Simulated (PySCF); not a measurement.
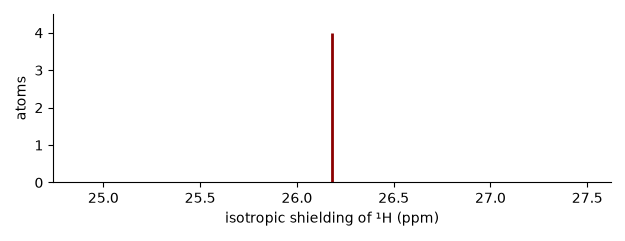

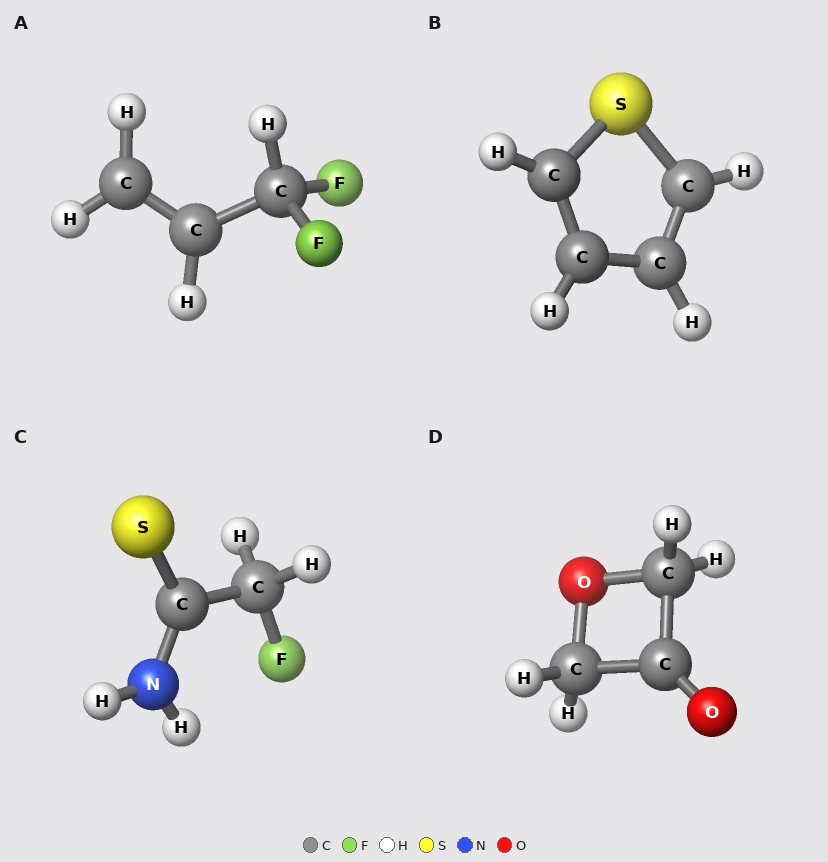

The sticks are computed shieldings of one of the molecules, for one fixed geometry (GFN2-xTB) with near-equal lines merged to their mean. Low shielding means a high chemical shift. Method: GIAO PBE0/pcSseg-1 NMR shielding, non-relativistic, gas phase (PySCF 2.14.0).

### Match the spectrum to a structure.

D, `O=C1COC1`. Its 4 H atoms give lines at 26.18 (4 atoms) ppm.

Timing: 3 timed runs behind this (PBE0/pcSseg-1 NMR shielding; inputs of 9 atoms) needed 4.9 to 9.1 s of wall time each, on one thread (processor not recorded).
